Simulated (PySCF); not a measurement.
**Si₆H₁₂: NMR shifts and electronic excitations in gas and solvents**

Aim: compute the NMR shifts and electronic excitations of Si₆H₁₂ (`[SiH2]1[SiH2][SiH2][SiH2][SiH2][SiH2]1`), and see what a dielectric continuum does where one was used.

Computed with PySCF 2.14.0, with density-fitted response routines of our own, on a single molecule, in the gas phase or a continuum. Atoms are numbered from 0 throughout.

## (1) The starting structure

18 atoms, charge 0, multiplicity 1; geometry from: GFN2-xTB. The atoms were then displaced at random by about 0.01 Å, so the start is not that level's minimum.

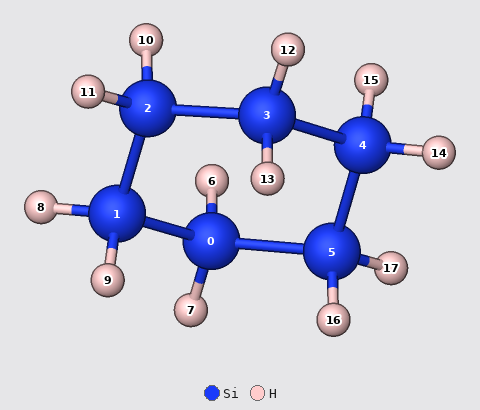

The starting geometry (silicon blue, hydrogen pink), atoms numbered; sticks join atoms by distance.

## (2) Relaxing the molecule at PBE0-D3(BJ)/def2-SVP

What the job is given:

```
{"job": {"xc": "PBE0", "basis": "def2-SVP", "d3": "d3bj", "grid": 1, "shake": 0.01, "kind": "geom"}, "charge": 0, "multiplicity": 1}
Si    -1.308250     1.344870    -1.202680
Si     0.765340     2.063910    -0.490900
Si     2.214020     0.290780    -0.152040
Si     1.361420    -1.367330     1.204590
Si    -0.774270    -2.072960     0.477630
Si    -2.240530    -0.288030     0.140250
H     -1.181190     0.830190    -2.570720
H     -2.236710     2.504200    -1.393880
H      1.341590     3.097150    -1.354970
H      0.604460     2.785080     0.796160
H      2.544190    -0.305430    -1.443540
H      3.550090     0.748090     0.349670
H      2.224420    -2.487530     1.375630
H      1.177230    -0.830590     2.580250
H     -1.350050    -3.100830     1.372330
H     -0.607180    -2.768970    -0.780570
H     -2.558060     0.310530     1.449740
H     -3.554070    -0.741160    -0.342720
```

Command:

```
OMP_NUM_THREADS=1 python probes_run.py task.json out
```

The driver reads the jobs from task.json and runs them one after another.

Output:

```text
step   0  E = -1742.91288244  max force = 0.026488
step   1  E = -1742.92362135  max force = 0.005637
step   2  E = -1742.92390864  max force = 0.001709
step   3  E = -1742.92401219  max force = 0.000729
step   4  E = -1742.92407594  max force = 0.001252
step   5  E = -1742.92417191  max force = 0.001392
step   6  E = -1742.92423765  max force = 0.001238
step   7  E = -1742.92427110  max force = 0.000603
step   8  E = -1742.92428629  max force = 0.000287
step   9  E = -1742.92429431  max force = 0.000346
optimisation converged
```

It took 3.3 min on 1 thread of AMD EPYC 7R43, shared host; peak memory 0.73 GiB.

The steps of the relaxation:

```
step  energy from step 0 (eV)  largest force component (eV/Å)
   0                   0.0000                          1.3621
   1                  -0.2922                          0.2899
   2                  -0.3000                          0.0879
   3                  -0.3029                          0.0375
   4                  -0.3046                          0.0644
   5                  -0.3072                          0.0716
   6                  -0.3090                          0.0637
   7                  -0.3099                          0.0310
   8                  -0.3103                          0.0148
   9                  -0.3105                          0.0178
```

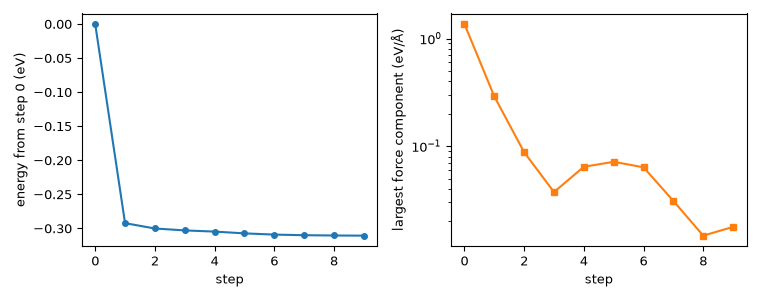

Energy and largest force along the relaxation.

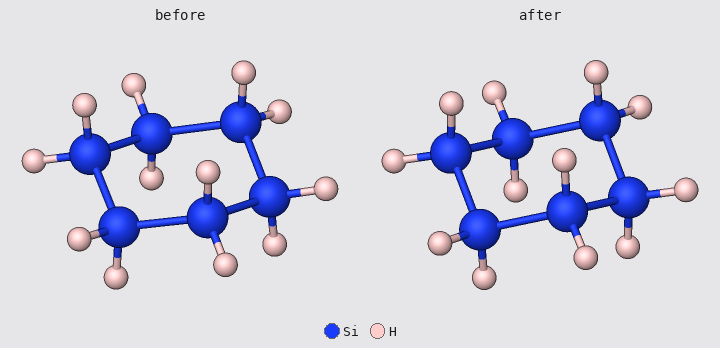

Before and after, at one scale.

Close pairs (by a distance rule), those that changed most:

```
   bond  before (Å)  after (Å)  change (Å)
Si3–H12       1.424      1.498      +0.073
Si4–H15       1.448      1.498      +0.050
Si2–Si3       2.306      2.347      +0.042
Si0–Si1       2.307      2.347      +0.040
Si2–H10       1.460      1.498      +0.038
Si0–Si5       2.311      2.347      +0.037
Si1–Si2       2.315      2.348      +0.033
 Si1–H8       1.465      1.497      +0.032
```

The end geometry stands in the next job.

```
                         at the end point                value
  point group (found at 0.08 Å tolerance)                  D3d
rotational constants (GHz, main isotopes)  0.993, 0.988, 0.549
                        dipole moment (D)                 0.01
```

## (3) NMR shieldings: PBE0/pcSseg-1 in chloroform

What the job is given:

```
{"job": {"kind": "nmr", "xc": "PBE0", "basis": "pcSseg-1", "solvent": "chloroform", "pop": true}, "charge": 0, "multiplicity": 1}
Si    -1.394783     0.983299    -1.207476
Si     0.673413     1.740062    -0.395178
Si     2.118758    -0.101696    -0.220848
Si     1.220433    -1.628012     1.319911
Si    -0.845838    -2.382315     0.501923
Si    -2.294853    -0.542960     0.332367
H     -1.170111     0.278098    -2.509810
H     -2.333839     2.126468    -1.438348
H      1.250629     2.783569    -1.300933
H      0.476965     2.339909     0.963042
H      2.215921    -0.766098    -1.559815
H      3.490236     0.330599     0.196922
H      2.159445    -2.773605     1.540608
H      1.001969    -0.930607     2.627244
H     -1.424708    -3.437120     1.393271
H     -0.645709    -2.967933    -0.862057
H     -2.403086     0.119379     1.671320
H     -3.661658    -0.980745    -0.095431
```

Level: GIAO PBE0/pcSseg-1 NMR shielding, non-relativistic, IEF-PCM chloroform.

Output:

```text
coarse grid: 17184 points
cycle   1  E = -1743.3500791396  dE = -2.126e-01  |g| = 1.668e-01  |ddm| = 3.813e+00
cycle   2  E = -1743.3552180582  dE = -5.139e-03  |g| = 8.469e-02  |ddm| = 3.087e-01
cycle   3  E = -1743.3565570979  dE = -1.339e-03  |g| = 2.513e-02  |ddm| = 1.401e-01
cycle   4  E = -1743.3567943151  dE = -2.372e-04  |g| = 5.861e-03  |ddm| = 5.325e-02
cycle   5  E = -1743.3568085642  dE = -1.425e-05  |g| = 2.796e-04  |ddm| = 1.114e-02
cycle   6  E = -1743.3568085970  dE = -3.276e-08  |g| = 7.344e-05  |ddm| = 1.073e-03
final grid: 136024 points
cycle   7  E = -1743.3875359736  dE = -1.282e-05  |g| = 2.558e-03  |ddm| = 1.848e-02
cycle   8  E = -1743.3875361209  dE = -1.472e-07  |g| = 1.520e-03  |ddm| = 3.932e-03
cycle   9  E = -1743.3875366073  dE = -4.865e-07  |g| = 3.351e-04  |ddm| = 2.408e-03
cycle  10  E = -1743.3875366534  dE = -4.610e-08  |g| = 1.869e-05  |ddm| = 6.004e-04
cycle  11  E = -1743.3875366535  dE = -9.868e-11  |g| = 5.517e-06  |ddm| = 4.949e-05
converged SCF energy = -1743.3875366535

GIAO shielding tensors (ppm)
atom      isotropic    diamagn.    paramagn.     s11        s22        s33       span
  0 Si     460.986     880.694    -419.708    455.399    462.479    465.081      9.681
  1 Si     461.005     880.706    -419.700    455.694    462.341    464.980      9.287
  2 Si     460.995     880.673    -419.678    455.633    462.660    464.691      9.058
  3 Si     461.092     880.569    -419.477    455.529    462.574    465.174      9.646
  4 Si     461.007     880.535    -419.528    455.023    462.564    465.434     10.411
  5 Si     461.044     880.578    -419.533    455.923    462.616    464.594      8.671
  6 H       27.797      29.725      -1.928     24.916     25.511     32.963      8.047
  7 H       27.446      28.992      -1.546     23.346     24.770     34.222     10.876
  8 H       27.443      29.039      -1.595     23.362     24.763     34.205     10.843
  9 H       27.791      29.710      -1.920     24.892     25.468     33.013      8.121
 10 H       27.799      29.700      -1.901     24.923     25.499     32.976      8.053
 11 H       27.447      28.968      -1.521     23.342     24.781     34.219     10.877
 12 H       27.444      28.807      -1.363     23.355     24.767     34.212     10.857
 13 H       27.797      29.539      -1.742     24.903     25.491     32.996      8.093
 14 H       27.445      28.749      -1.304     23.355     24.761     34.219     10.864
 15 H       27.795      29.512      -1.717     24.900     25.504     32.980      8.081
 16 H       27.799      29.550      -1.751     24.912     25.478     33.007      8.095
 17 H       27.447      28.833      -1.386     23.353     24.780     34.208     10.856
```

Run time: 45 s. Hardware: 1 thread of AMD EPYC 7R43, shared host; peak memory 1.1 GiB.

The references, computed at this level on geometries of the same kind, shield at (ppm): 1H TMS 31.25, 29Si TMS 351.9. Their shielding less the atom's gives the shift. The references are single molecules in the same continuum. Atoms listed in one row are averaged.

```
                         atoms                                                 environment  σ (ppm)  δ (ppm)
H6, H7, H8, H9, H10 and 7 more  hydrogen on a silicon bonded to 2 Si, in a 6-membered ring    27.62     3.63
  Si0, Si1, Si2, Si3, Si4, Si5           silicon bonded to 2 Si, 2 H, in a 6-membered ring    461.0   -109.2
```

Charges from the same density, by scheme (e):

```
                       atoms  Mulliken   IAO  Hirshfeld  ESP fit
Si0, Si1, Si2, Si3, Si4, Si5      0.03  0.15       0.14     0.11
```

Hirshfeld charges:

Si0 0.14; Si1 0.14; Si2 0.14; Si3 0.14; Si4 0.14; Si5 0.14; H6 -0.07; H7 -0.07; H8 -0.07; H9 -0.07; H10 -0.07; H11 -0.07; H12 -0.07; H13 -0.07; H14 -0.07; H15 -0.07; H16 -0.07; H17 -0.07

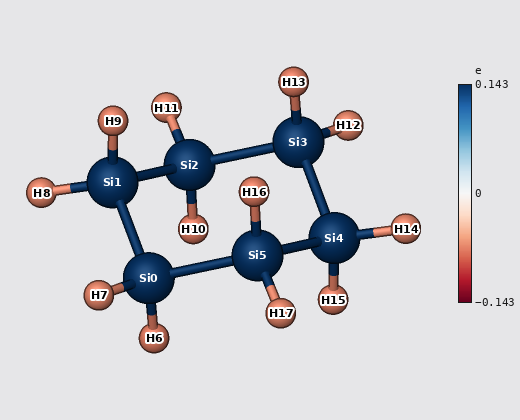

Hirshfeld charges, as colours on the atoms.

Mayer bond orders: Si0–Si1 0.87, Si1–Si2 0.87, Si2–Si3 0.87, Si3–Si4 0.87, Si4–Si5 0.87, Si5–Si0 0.87.

Ring of atoms Si0, Si1, Si2, Si3, Si4, Si5: NICS(0) -2.6, NICS(1) -2.2, NICS(1)zz 4.7 ppm (means of both faces).

## (4) Shielding tensors: PBE0/pcSseg-1 in cyclohexane

The job, as its differences from that of step 3:

```diff
@@ -1,2 +1,2 @@
-{"job": {"kind": "nmr", "xc": "PBE0", "basis": "pcSseg-1", "solvent": "chloroform", "pop": true}, "charge": 0, "multiplicity": 1}
+{"job": {"kind": "nmr", "xc": "PBE0", "basis": "pcSseg-1", "solvent": "cyclohexane", "pop": false}, "charge": 0, "multiplicity": 1}
 Si    -1.394783     0.983299    -1.207476
```

With the program's defaults for keys left out, this is: GIAO PBE0/pcSseg-1 NMR shielding, non-relativistic, IEF-PCM cyclohexane.

Output:

```text
coarse grid: 17184 points
cycle   1  E = -1743.3498414745  dE = -2.125e-01  |g| = 1.675e-01  |ddm| = 3.814e+00
cycle   2  E = -1743.3548187595  dE = -4.977e-03  |g| = 8.805e-02  |ddm| = 3.106e-01
cycle   3  E = -1743.3562970466  dE = -1.478e-03  |g| = 2.789e-02  |ddm| = 1.517e-01
cycle   4  E = -1743.3565919740  dE = -2.949e-04  |g| = 6.120e-03  |ddm| = 5.957e-02
cycle   5  E = -1743.3566070394  dE = -1.507e-05  |g| = 3.293e-04  |ddm| = 1.168e-02
cycle   6  E = -1743.3566070823  dE = -4.296e-08  |g| = 8.081e-05  |ddm| = 1.153e-03
final grid: 136024 points
cycle   7  E = -1743.3873327863  dE = -1.278e-05  |g| = 2.568e-03  |ddm| = 1.850e-02
cycle   8  E = -1743.3873328799  dE = -9.361e-08  |g| = 1.583e-03  |ddm| = 4.061e-03
cycle   9  E = -1743.3873334269  dE = -5.470e-07  |g| = 3.783e-04  |ddm| = 2.634e-03
cycle  10  E = -1743.3873334853  dE = -5.837e-08  |g| = 2.019e-05  |ddm| = 6.881e-04
cycle  11  E = -1743.3873334854  dE = -9.732e-11  |g| = 6.832e-06  |ddm| = 5.136e-05
converged SCF energy = -1743.3873334854

GIAO shielding tensors (ppm)
atom      isotropic    diamagn.    paramagn.     s11        s22        s33       span
  0 Si     461.240     880.704    -419.464    455.796    462.544    465.380      9.585
  1 Si     461.257     880.717    -419.460    456.103    462.406    465.261      9.157
  2 Si     461.248     880.683    -419.435    456.040    462.728    464.975      8.935
  3 Si     461.349     880.580    -419.231    455.940    462.641    465.466      9.526
  4 Si     461.256     880.546    -419.290    455.425    462.625    465.717     10.292
  5 Si     461.298     880.588    -419.290    456.340    462.682    464.872      8.532
  6 H       27.792      29.713      -1.922     24.909     25.499     32.967      8.058
  7 H       27.441      28.986      -1.546     23.333     24.762     34.227     10.893
  8 H       27.437      29.033      -1.596     23.349     24.754     34.209     10.860
  9 H       27.788      29.701      -1.913     24.887     25.458     33.018      8.130
 10 H       27.794      29.688      -1.894     24.916     25.488     32.980      8.063
 11 H       27.441      28.962      -1.521     23.328     24.771     34.223     10.895
 12 H       27.438      28.802      -1.364     23.342     24.757     34.216     10.874
 13 H       27.793      29.528      -1.735     24.897     25.481     33.000      8.102
 14 H       27.439      28.745      -1.305     23.343     24.752     34.223     10.880
 15 H       27.791      29.501      -1.710     24.894     25.494     32.984      8.091
 16 H       27.795      29.539      -1.744     24.907     25.467     33.011      8.104
 17 H       27.440      28.826      -1.387     23.338     24.769     34.212     10.874
```

It took 41 s on 1 thread of AMD EPYC 7R43, shared host; peak memory 1.1 GiB.

Key values: δ Si0 -109.3, H6 3.64 ppm (means over like atoms).

(Part 1 of 2 ends here.)
